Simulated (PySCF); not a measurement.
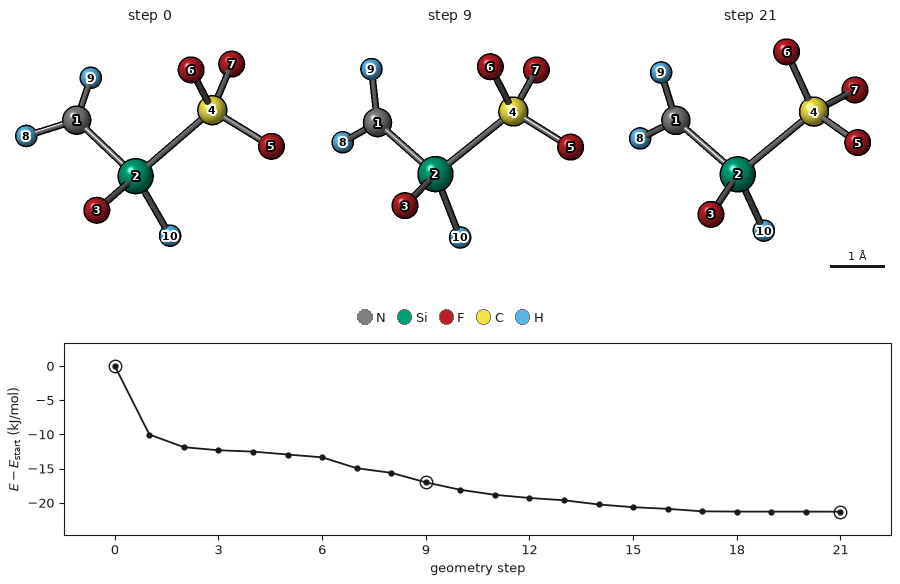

Frames of a relaxation of CH$_{3}$F$_{4}$NSi, marked on the history of the run. A ball-and-stick model, seen at a tilt.

The start comes from GFN2-xTB. Its atoms were then displaced at random by about 0.01 Å.

These are results of PySCF, PBE0-D3(BJ)/def2-SVP geometry optimisation, gas phase, not measurements. 

Question: What happens along the run?

Answer: The largest move after the best rigid fit is that of H9, 1.10 Å. By element the largest moves are H 1.10 Å, F 0.66 Å, C 0.07 Å, Si 0.05 Å, N 0.05 Å. Among the contacts that change: Si2–C4 1.979 → 1.923 Å, Si2–H10 1.440 → 1.479 Å, Si2–F3 1.598 → 1.625 Å, N1–Si2 1.669 → 1.694 Å. Among the angles between lasting bonds that change: N1–Si2–H10 124.6° → 111.2°, N1–Si2–F3 107.1° → 115.5°, C4–Si2–H10 107.7° → 112.3°. Among other motions, groups turn about Si2–C4 by about 35°. After 21 geometry steps the energy has fallen by 21.3 kJ/mol. From step 0 to 9: H9 moves most (0.75 Å), energy −17.0 kJ/mol. From step 9 to 21: F atoms move most (0.51 Å), energy −4.28 kJ/mol.

```csv
step,"E − E(0), kJ/mol"
0,0.00
1,-10.01
2,-11.86
3,-12.31
4,-12.51
5,-12.93
6,-13.34
7,-14.94
8,-15.61
9,-17.00
10,-18.09
11,-18.83
12,-19.28
13,-19.62
14,-20.23
15,-20.63
16,-20.88
17,-21.24
18,-21.28
19,-21.28
20,-21.28
21,-21.29
```

Cost: the PBE0-D3(BJ)/def2-SVP geometry optimisation behind this (10 atoms in its input) took 1.9 min of wall time on one thread of Arm Neoverse V1, with a peak memory of 0.5 GiB. The host was shared, so the time is rough.
